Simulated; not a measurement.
# Electron bands of 1T-SrI₂ monolayer in an electric field

1T-SrI₂ monolayer; a = 4.720 Å in the plane. Computed with PBE (a plane-wave cutoff of 420 eV and 12 × 12 × 1 k-points). The field stands at right angles to the layer. Each panel has its zero at its own valence-band top.

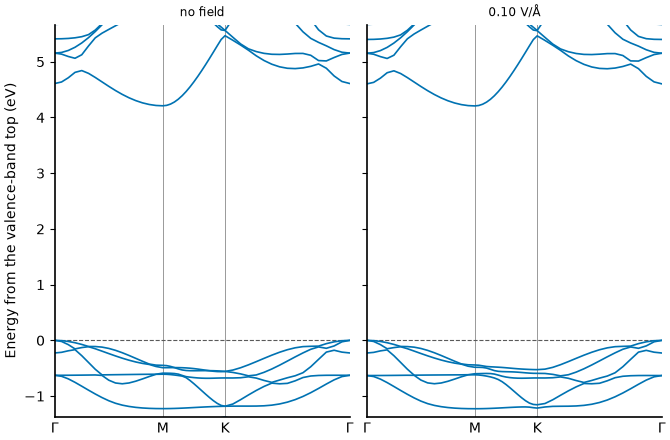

```
   field  gap on the path (eV)  smallest vertical gap (eV)  valence top  conduction bottom
no field                  4.21                        4.61            Γ                  M
0.10 V/Å                  4.21                        4.60            Γ                  M
```

The gap on this path changes by less than 0.01 eV. PBE as a rule gives too small a gap, so the measured one is probably larger. Spin–orbit coupling is left out.

Wall times of the underlying runs (PBE-D3(BJ), SrI2, 3 atoms, k-mesh 12×12×1, cutoff 420 eV), all on 4 threads of AMD EPYC 7R43 (Zen 3), shared host:

| run | wall time |
| --- | --- |
| SCF, bands and DOS | 23 s |
| SCF and bands | 17 s |
